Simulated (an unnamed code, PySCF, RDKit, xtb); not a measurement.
# C2F2HfN2O2: which of the isomers drawn lies lowest?, part 2 of 2

Which of a sample of isomers of C2F2HfN2O2 is the most stable in the gas at 298.15 K, and what are its properties? The sample is small against all isomers, and the most stable one of this formula need not be in it. One structure proposed beforehand is put among the starts (marked given), to see whether the search confirms or beats it.

xtb, the unnamed code and PySCF; isolated molecules. The steps go on from the part before.

## (11) c557 at CCSD(T)/def2-SVP

input.yaml

```yaml
crystal:
  periodic: [false, false, false]
  atoms:
    - {symbol: C, position_ang: [2.721734, -0.494672, -0.277976]}
    - {symbol: C, position_ang: [-2.335704, -0.884495, 1.273456]}
    - {symbol: F, position_ang: [-0.763600, 0.704972, -2.374617]}
    - {symbol: F, position_ang: [-0.180608, 2.585882, 0.004948]}
    - {symbol: Hf, position_ang: [-0.234143, 0.773744, -0.554128]}
    - {symbol: "N", position_ang: [1.607102, -0.026856, -0.373119]}
    - {symbol: "N", position_ang: [-3.090169, -1.478180, 1.928788]}
    - {symbol: O, position_ang: [3.788879, -0.942934, -0.186594]}
    - {symbol: O, position_ang: [-1.513480, -0.237451, 0.559243]}
basis:
  gaussian: {orbitals: def2-SVP}
correlation: {method: ccsd_t, frozen_orbitals: {Hf: 0, C: 1, O: 1, "N": 1, F: 1}}
```

The run is started by

```bash
$ dft run input.yaml --threads 2 --pin off --max-ram 6090MiB --events-out events.jsonl --progress --plain --runs-dir runs
```

Log (excerpt; [...] marks lines left out):

```text
Warning: RAYON_NUM_THREADS=2 ignored (pool sized by the plan → 2); use --threads N
Functional definition: HF
  name "HF"
[...]
1406 factors; integrals over basis functions are off by at most 1.0e-3 eV
[...]
mean field -15798.40932647 eV, -580.5808342014 hartree, gradient 2.4e-6 eV, S^2 0.000000; 0 other end points of the search recorded, 0 dependent functions left out
8 core orbitals not correlated: weight in the atoms' cores, before any rotation towards them, 1.000 or more for the frozen orbitals, at most 0.000 for the correlated occupied ones
reference -15798.40932647 eV, -580.5808342014 hartree; 28, 28 occupied and 108, 108 virtual orbitals, 1406 factors
second order -40.79110893 eV of doubles, -0.00000000 eV of singles
cycle   1  -39.16914668 eV  change     1.6e0 eV  update   2.1e-1
[...]
cycle   9  -40.69329864 eV  change    2.1e-5 eV  update   4.4e-5
perturbative correction -1.40509132 eV, -0.0516361537 hartree
Total energy: -15840.50771643 eV, -582.1279214971 hartree
```

Run time: 2 min. Hardware: 2 threads of Arm Neoverse V1, shared host; peak memory 1.5 GiB.

## (12) Putting it together

Energies in kcal/mol from c916a; G adds the thermal terms to the CCSD(T)/def2-SVP + MP2/def2-TZVPP - MP2/def2-SVP energy.

| label | SMILES | spin | PBE0-D4/def2-SVP | HF/def2-SVP | MP2/def2-SVP | CCSD(T)/def2-SVP + MP2/def2-TZVPP - MP2/def2-SVP | G | share at equilibrium | T1 |
| --- | --- | --- | --- | --- | --- | --- | --- | --- | --- |
| c916a | O=C=[N][Hf]([F])([F])[N]=C=O | singlet | 0.0 | 0.0 | 0.0 | 0.0 | 0.0 | 100.0 % | 0.019 |
| c557 | [N][C][O][Hf]([F])([F])[N][C][O] ‡ | singlet | 27.4 | 24.0 | 23.4 | 22.1 | 21.6 | < 0.1 % | 0.018 |
| c989 | O=C=[N][Hf]([F])([F])[N]=C=O | triplet | 100.0 | 108.9 | 119.8 | 111.2 | 109.6 | < 0.1 % | 0.032 |

‡ marks the bonded skeleton alone, with all bonds drawn single: no Lewis structure was assigned that passes a check against the bond lengths.

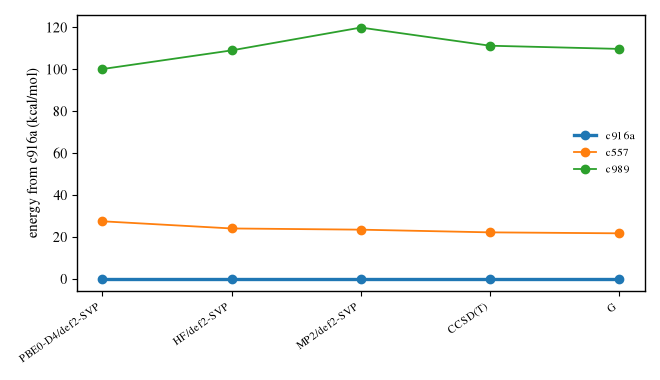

The finalists at each level, measured from c916a.

Lowest found: c916a, `O=C=[N][Hf]([F])([F])[N]=C=O`, a singlet. Bond lengths: F3–Hf5 1.903 Å, F4–Hf5 1.903 Å, C1–N6 1.211 Å, Hf5–N6 2.028 Å, C2–N7 1.211 Å, Hf5–N7 2.028 Å, C1–O8 1.163 Å, C2–O9 1.163 Å. Angles: F3–Hf5–F4 109.4°, F3–Hf5–N6 109.5°, F3–Hf5–N7 109.5°, F4–Hf5–N6 109.5°, F4–Hf5–N7 109.5°, N6–Hf5–N7 109.5°, C1–N6–Hf5 179.0°, N6–C1–O8 179.9°, C2–N7–Hf5 179.0°, N7–C2–O9 179.9°.

```xyz
9

C     2.7509   -0.4067   -0.2781
C    -2.2731   -0.8281    1.3990
F    -0.8436    0.4004   -2.4257
F    -0.3048    2.5674   -0.2683
Hf   -0.2712    0.7010   -0.6363
N     1.6173   -0.0007   -0.4031
N    -1.5149   -0.2633    0.6429
O     3.8398   -0.7981   -0.1567
O    -3.0004   -1.3718    2.1263
```

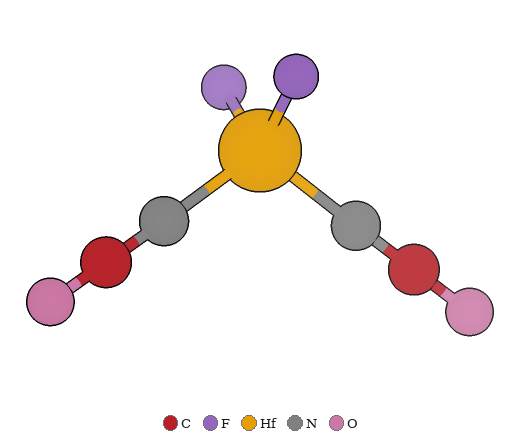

The lowest structure found, seen from a chosen angle (carbon red, fluorine purple, hafnium amber, nitrogen grey, oxygen pink).

## (13) Density, orbitals and dipole (PBE0/def2-SVPD)

input.yaml

```yaml
crystal:
  periodic: [false, false, false]
  atoms:
    - {symbol: C, position_ang: [2.750940, -0.406743, -0.278122]}
    - {symbol: C, position_ang: [-2.273138, -0.828095, 1.399029]}
    - {symbol: F, position_ang: [-0.843636, 0.400385, -2.425715]}
    - {symbol: F, position_ang: [-0.304812, 2.567443, -0.268328]}
    - {symbol: Hf, position_ang: [-0.271173, 0.700997, -0.636284]}
    - {symbol: "N", position_ang: [1.617342, -0.000671, -0.403135]}
    - {symbol: N, position_ang: [-1.514906, -0.263331, 0.642926]}
    - {symbol: O, position_ang: [3.839772, -0.798140, -0.156694]}
    - {symbol: O, position_ang: [-3.000380, -1.371835, 2.126323]}
basis:
  gaussian: {orbitals: def2-SVPD}
output: {forces: true, orbitals: {seedname: orbitals}}
hamiltonian: {xc: pbe0}
```

The run is started by

```bash
$ dft run input.yaml --threads 2 --pin off --max-ram 6090MiB --events-out events.jsonl --progress --plain --runs-dir runs
```

Log (excerpt; [...] marks lines left out):

```text
Warning: RAYON_NUM_THREADS=2 ignored (pool sized by the plan → 2); use --threads N
[... 2 set-up lines as earlier in the session ...]
[...]
1774 factors; their error is unknown
[...]
mean field -15870.67584538 eV, -583.2365797874 hartree, gradient 4.9e-5 eV, S^2 0.000000; 0 other end points of the search recorded, 0 dependent functions left out
[...]
reference -15870.67590581 eV, -583.2365820082 hartree; 36, 36 occupied and 171, 171 virtual orbitals, 1774 factors
Total energy: -15870.67590581 eV, -583.2365820082 hartree
Atom 0 at     2.750940    -0.406743    -0.278122 Å, force    -0.182711     0.064511    -0.019292 eV/Å
Atom 1 at    -2.273138    -0.828095     1.399029 Å, force     0.123051     0.090101    -0.120998 eV/Å
Atom 2 at    -0.843636     0.400385    -2.425715 Å, force    -0.064030    -0.027446    -0.198856 eV/Å
Atom 3 at    -0.304812     2.567443    -0.268328 Å, force    -0.005639     0.207711     0.035272 eV/Å
Atom 4 at    -0.271173     0.700997    -0.636284 Å, force     0.055649    -0.144053     0.130692 eV/Å
Atom 5 at     1.617342    -0.000671    -0.403135 Å, force     0.148548    -0.053834     0.017097 eV/Å
Atom 6 at    -1.514906    -0.263331     0.642926 Å, force    -0.098973    -0.074525     0.099371 eV/Å
Atom 7 at     3.839772    -0.798140    -0.156694 Å, force     0.073239    -0.026108     0.007957 eV/Å
Atom 8 at    -3.000380    -1.371835     2.126323 Å, force    -0.049134    -0.036358     0.048757 eV/Å
Dipole moment:    -0.022064     0.057175    -0.051867 e Å
```

It took 12 s on 2 threads of Arm Neoverse V1, shared host; peak memory 0.7 GiB.

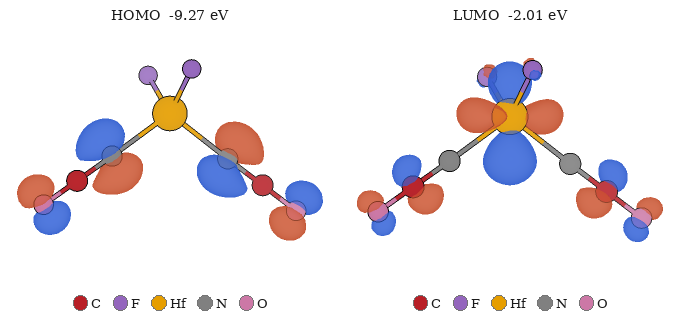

Frontier orbitals of this run, surfaces at ±0.2 Å^-3/2.

## (14) Electronic excitations (TD-CAM-B3LYP/def2-SVPD)

An in-house driver calls PySCF's response routines at TD-CAM-B3LYP/def2-SVPD; it has no typed input.

Log:

```text
coarse grid: 50400 points
cycle   1  E = -583.2344553583  dE = -1.159e+01  |g| = 1.307e+00  |ddm| = 9.408e+00
cycle   2  E = -583.0077869618  dE =  2.267e-01  |g| = 1.805e+00  |ddm| = 3.708e+00
cycle   3  E = -583.5918872603  dE = -5.841e-01  |g| = 1.012e-01  |ddm| = 2.060e+00
cycle   4  E = -583.5933106672  dE = -1.423e-03  |g| = 7.870e-02  |ddm| = 2.331e-01
cycle   5  E = -583.5945288526  dE = -1.218e-03  |g| = 2.530e-02  |ddm| = 1.123e-01
cycle   6  E = -583.5946435227  dE = -1.147e-04  |g| = 8.688e-03  |ddm| = 2.745e-02
cycle   7  E = -583.5946587524  dE = -1.523e-05  |g| = 3.100e-03  |ddm| = 1.199e-02
cycle   8  E = -583.5946606047  dE = -1.852e-06  |g| = 1.098e-03  |ddm| = 3.512e-03
final grid: 105400 points
cycle   9  E = -583.5945588515  dE =  3.571e-08  |g| = 1.520e-03  |ddm| = 3.518e-03
cycle  10  E = -583.5945583138  dE =  5.377e-07  |g| = 2.343e-03  |ddm| = 2.638e-03
cycle  11  E = -583.5945592386  dE = -9.248e-07  |g| = 2.049e-04  |ddm| = 1.586e-03
cycle  12  E = -583.5945592470  dE = -8.418e-09  |g| = 4.166e-05  |ddm| = 1.865e-04
cycle  13  E = -583.5945592474  dE = -3.743e-10  |g| = 1.716e-05  |ddm| = 5.561e-05
converged SCF energy = -583.5945592474

Static polarisability (au): isotropic 81.196, principal 54.407 76.408 112.774

Singlet excitations
state   eV       nm        f      main configurations
  1   6.1351    202.1   0.00001   H-1->L 0.73, H->L+1 0.13
  2   6.1701    200.9   0.00000   H-2->L 0.86
  3   6.1766    200.7   0.03057   H->L 0.59, H-1->L+1 0.27, H-2->L+3 0.09
  4   6.2675    197.8   0.00070   H->L+1 0.70, H-1->L 0.15, H-3->L+3 0.10
  5   6.4559    192.0   0.00046   H-3->L 0.41, H-2->L+1 0.36, H-1->L+3 0.11
  6   6.4895    191.1   0.00000   H-3->L+1 0.54, H->L+3 0.39
  7   7.4061    167.4   0.47078   H-1->L+1 0.44, H->L+2 0.25, H->L 0.20
  8   7.4619    166.2   0.12068   H->L+2 0.57, H-1->L+1 0.22

Triplet excitations (Tamm-Dancoff, eV): 5.6498 5.9092 5.9422
```

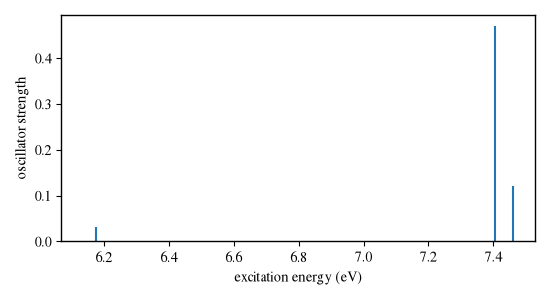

Vertical excitations as sticks.

The roots found:

| excited state | energy (eV) | strength |
| --- | --- | --- |
| 1 | 6.135 | 0.0000 |
| 2 | 6.170 | 0.0000 |
| 3 | 6.177 | 0.0306 |
| 4 | 6.268 | 0.0007 |
| 5 | 6.456 | 0.0005 |
| 6 | 6.489 | 0.0000 |
| 7 | 7.406 | 0.4708 |
| 8 | 7.462 | 0.1207 |

## (15) The cation at the same geometry (PBE0/def2-SVPD)

input.yaml, as its differences from that of step 13:

```diff
@@ -14,3 +14,4 @@
   gaussian: {orbitals: def2-SVPD}
-output: {forces: true, orbitals: {seedname: orbitals}}
+total_charge: 1
+magnetization: {spin_polarized: true, initial_magnetization: 1}
 hamiltonian: {xc: pbe0}
```

The run is started by

```bash
$ dft run input.yaml --threads 2 --pin off --max-ram 6090MiB --events-out events.jsonl --progress --plain --runs-dir runs
```

Log:

```text
Warning: RAYON_NUM_THREADS=2 ignored (pool sized by the plan → 2); use --threads N
[... 2 set-up lines as earlier in the session ...]
  parameter a = 0.25
  parameter kappa = 0.804
  parameter beta = 0.06672455060314922
  exchange = (1 - a)*pbe_x(kappa = kappa, mu = beta*pi^2/3) + a*exact_x
  correlation = pbe_c(beta = beta)
1774 factors; their error is unknown
mean field evaluation 1: about -15842.3873 eV, gradient 7.0e1 eV
mean field evaluation 2: about -15768.8573 eV, gradient 1.7e2 eV
mean field evaluation 4: about -15858.5909 eV, gradient 1.5e1 eV
mean field evaluation 8: about -15859.4844 eV, gradient 5.3e-1 eV
mean field evaluation 16: about -15859.6087 eV, gradient 2.3e-3 eV
mean field evaluation 32: about -15859.6087 eV, gradient 5.7e-5 eV
mean field -15859.60869128 eV, -582.8298693758 hartree, gradient 9.6e-6 eV, S^2 0.772739; 4 other end points of the search recorded, 0 dependent functions left out
reference -15859.60875691 eV, -582.8298717875 hartree; 36, 35 occupied and 171, 172 virtual orbitals, 1774 factors
Total energy: -15859.60875691 eV, -582.8298717875 hartree
```

It took 64 s on 2 threads of Arm Neoverse V1, shared host; peak memory 1.3 GiB.

Difference from the parent: 11.07 eV.

## (16) The anion at the same geometry (PBE0/def2-SVPD)

input.yaml

```yaml
crystal:
  periodic: [false, false, false]
  atoms:
    - {symbol: C, position_ang: [2.750940, -0.406743, -0.278122]}
    - {symbol: C, position_ang: [-2.273138, -0.828095, 1.399029]}
    - {symbol: F, position_ang: [-0.843636, 0.400385, -2.425715]}
    - {symbol: F, position_ang: [-0.304812, 2.567443, -0.268328]}
    - {symbol: Hf, position_ang: [-0.271173, 0.700997, -0.636284]}
    - {symbol: N, position_ang: [1.617342, -0.000671, -0.403135]}
    - {symbol: "N", position_ang: [-1.514906, -0.263331, 0.642926]}
    - {symbol: O, position_ang: [3.839772, -0.798140, -0.156694]}
    - {symbol: O, position_ang: [-3.000380, -1.371835, 2.126323]}
basis:
  gaussian:
    orbitals: def2-SVPD
total_charge: -1
magnetization:
  spin_polarized: true
  initial_magnetization: 1
hamiltonian:
  xc: pbe0
scf:
  lower_state_search: "off"
```

The run is started by

```bash
$ dft run input.yaml --threads 2 --pin off --max-ram 6090MiB --events-out events.jsonl --progress --plain --runs-dir runs
```

Log (excerpt; [...] marks lines left out):

```text
Warning: RAYON_NUM_THREADS=2 ignored (pool sized by the plan → 2); use --threads N
[... 2 set-up lines as earlier in the session ...]
[...]
1774 factors; their error is unknown
[...]
mean field -15870.89721503 eV, -583.2447149718 hartree, gradient 6.0e-6 eV, S^2 0.757149; 0 other end points of the search recorded, 0 dependent functions left out
reference -15870.89727068 eV, -583.2447170168 hartree; 37, 36 occupied and 170, 171 virtual orbitals, 1774 factors
Total energy: -15870.89727068 eV, -583.2447170168 hartree
Checks for a lower state left out: stability, starts, cluster_reference, orbital_swaps, neighbouring_geometries, increment
```

It took 16 s on 2 threads of Arm Neoverse V1, shared host; peak memory 0.79 GiB.

Parent less the species with the added electron: 0.22 eV.

## (17) The triplet at the same geometry (PBE0/def2-SVPD)

input.yaml

```yaml
crystal:
  periodic: [false, false, false]
  atoms:
    - symbol: C
      position_ang: [2.750940, -0.406743, -0.278122]
    - symbol: C
      position_ang: [-2.273138, -0.828095, 1.399029]
    - symbol: F
      position_ang: [-0.843636, 0.400385, -2.425715]
    - symbol: F
      position_ang: [-0.304812, 2.567443, -0.268328]
    - symbol: Hf
      position_ang: [-0.271173, 0.700997, -0.636284]
    - symbol: N
      position_ang: [1.617342, -0.000671, -0.403135]
    - symbol: "N"
      position_ang: [-1.514906, -0.263331, 0.642926]
    - symbol: O
      position_ang: [3.839772, -0.798140, -0.156694]
    - symbol: O
      position_ang: [-3.000380, -1.371835, 2.126323]
basis:
  gaussian: {orbitals: def2-SVPD}
hamiltonian: {xc: {name: PBE0}}
magnetization: {spin_polarized: true, initial_magnetization: 2}
```

The run is started by

```bash
$ dft run input.yaml --threads 2 --pin off --max-ram 6090MiB --events-out events.jsonl --progress --plain --runs-dir runs
```

Log (excerpt; [...] marks lines left out):

```text
Warning: RAYON_NUM_THREADS=2 ignored (pool sized by the plan → 2); use --threads N
[... 2 set-up lines as earlier in the session ...]
[...]
1774 factors; their error is unknown
[...]
mean field -15865.03794421 eV, -583.0293907407 hartree, gradient 3.1e-6 eV, S^2 2.007126; 14 other end points of the search recorded, 0 dependent functions left out
reference -15865.03800310 eV, -583.0293929049 hartree; 37, 35 occupied and 170, 172 virtual orbitals, 1774 factors
Total energy: -15865.03800310 eV, -583.0293929049 hartree
```

Wall time 2.3 min (2 threads of Arm Neoverse V1, shared host); peak memory 1.4 GiB.

It lies 5.64 eV above the singlet.

## (18) What came out

What follows sums up all 2 parts.

| quantity | value |
| --- | --- |
| lowest structure found | O=C=[N][Hf]([F])([F])[N]=C=O, singlet |
| next finalist | [N][C][O][Hf]([F])([F])[N][C][O] ‡, singlet, 21.6 kcal/mol higher in G |
| share at equilibrium, among the finalists | 100.0 % |
| funnel | 9 starts, 3 minima at GFN2-xTB, 4 screening runs, 3 relaxed, 3 ranked |
| dipole moment (PBE0/def2-SVPD) | 0.39 D |
| HOMO energy (PBE0/def2-SVPD) | -9.27 eV |
| LUMO energy (PBE0/def2-SVPD) | -2.01 eV |
| HOMO–LUMO gap (PBE0/def2-SVPD) | 7.26 eV |
| lowest excitation (TD-CAM-B3LYP/def2-SVPD) | 6.14 eV (f = 0.000) |
| strongest of the states computed, same level | 7.41 eV (f = 0.471) |
| lowest triplet excitation, same level, Tamm-Dancoff | 5.65 eV |
| vertical ionisation energy | 11.07 eV |
| vertical electron affinity | 0.22 eV |
| vertical triplet less singlet | +5.64 eV |

In words: The search ends on `O=C=[N][Hf]([F])([F])[N]=C=O`. Among the finalists first place is clear (21.6 kcal/mol); structures outside the list aren't covered. PBE0-D4/def2-SVP, HF/def2-SVP and MP2/def2-SVP already put its bonding pattern lowest among the structures in one piece. Spin-orbit coupling, which matters for elements this heavy, is left out. The structure proposed beforehand is the winner. Lowest found is not proven lowest: the search is finite, and each finalist counts with one conformer. Only 1 drawn pattern was tried, so whole families of isomers are missing, and the result ranks this sample alone.

‡ marks the bonded skeleton alone, with all bonds drawn single: no Lewis structure was assigned that passes a check against the bond lengths.
